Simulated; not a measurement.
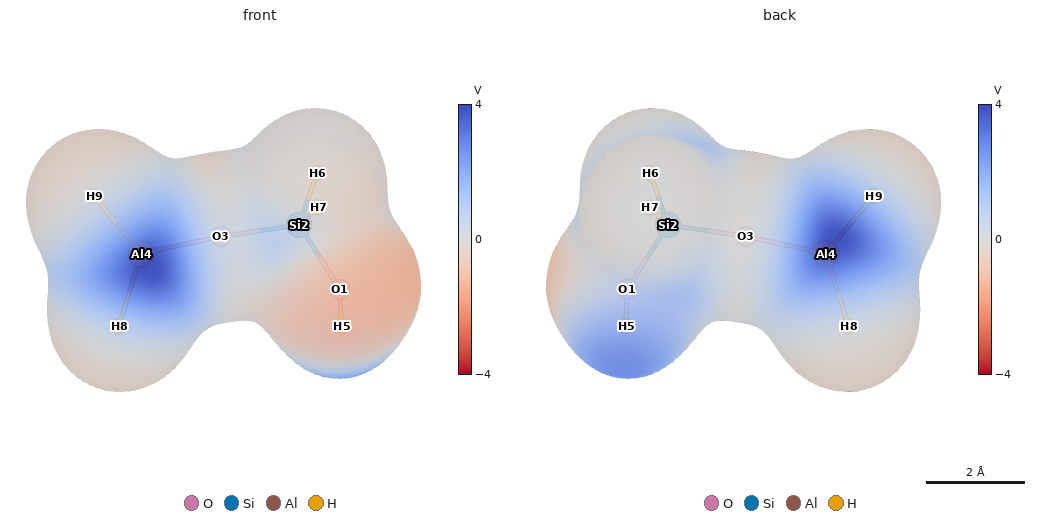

*AlH$_{5}$O$_{2}$Si (SMILES O[SiH2][O][AlH2]). The molecular electrostatic potential painted on the density surface at 0.002 e/bohr³, seen from the front and from behind; the colour scale runs from red (negative) to blue (positive).*

Geometry: PBE0-D4/def2-TZVP.

These are results of RKS PBE0-D4/def2-TZVPP, not measurements.

```yaml
atoms:
  - { symbol: O, position_ang: [-0.7951, 1.8294, -0.8982] }
  - { symbol: Si, position_ang: [0.1730, 1.1967, 0.2669] }
  - { symbol: O, position_ang: [0.2508, -0.4189, 0.1977] }
  - { symbol: Al, position_ang: [0.3257, -2.0805, -0.0606] }
  - { symbol: H, position_ang: [-1.7408, 1.7058, -0.8109] }
  - { symbol: H, position_ang: [1.5061, 1.7828, 0.0050] }
  - { symbol: H, position_ang: [-0.3373, 1.5649, 1.6142] }
  - { symbol: H, position_ang: [-0.9595, -2.7957, -0.6368] }
  - { symbol: H, position_ang: [1.6656, -2.8306, 0.3054] }
```

> Describe the electrostatic potential map.

The most negative region (about −1.4 V) lies over O1, the most positive (about +3.9 V) over Al4. O1 is a likely acceptor of a hydrogen bond.

Cost: a run of the PBE0-D4/def2-TZVPP single point behind this (9 atoms in its input) took 3.5 s of wall time on 2 threads of Arm Neoverse V1. The command was `dft run in.yaml --threads 2 --pin off --events-out ev --progress --plain --max-ram 4352MiB`. The host was shared, so the time is rough. The program was a development build.
